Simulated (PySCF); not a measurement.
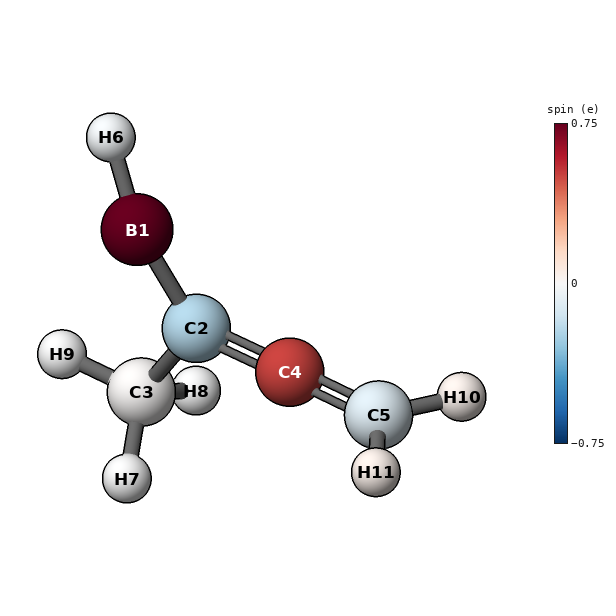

Atoms are coloured by their Mulliken spin populations. Charge 0, doublet. The geometry was computed by an optimisation with GFN2-xTB. No frequency run is at hand to confirm it as a minimum. Level of theory: UKS B3LYP, pcH-1 on B C H, non-relativistic (PySCF 2.14.0).

**Which atom carries the largest spin population?**

B1 (0.75 e).

**Which atom has the lowest spin population?**

C2 (−0.22 e); a negative value comes from spin polarisation.

List the Mulliken spin populations.

| atom | value (e) |
| --- | --- |
| B1 | 0.75 |
| C2 | −0.22 |
| C3 | 0.01 |
| C4 | 0.51 |
| C5 | −0.09 |
| H6 | −0.02 |
| H7 | 0.00 |
| H8 | 0.00 |
| H9 | 0.00 |
| H10 | 0.04 |
| H11 | 0.04 |

Mulliken values depend strongly on the basis set. The geometry is semi-empirical. Around B such bond lengths and angles can be off by a tenth of an ångström or more and by several degrees, and values that hang on the shape move with them.

The PySCF run behind this (11 atoms in its input) needed 32 s of wall time on one thread of AMD EPYC, with a peak memory of 0.64 GiB. The host was shared with other jobs.
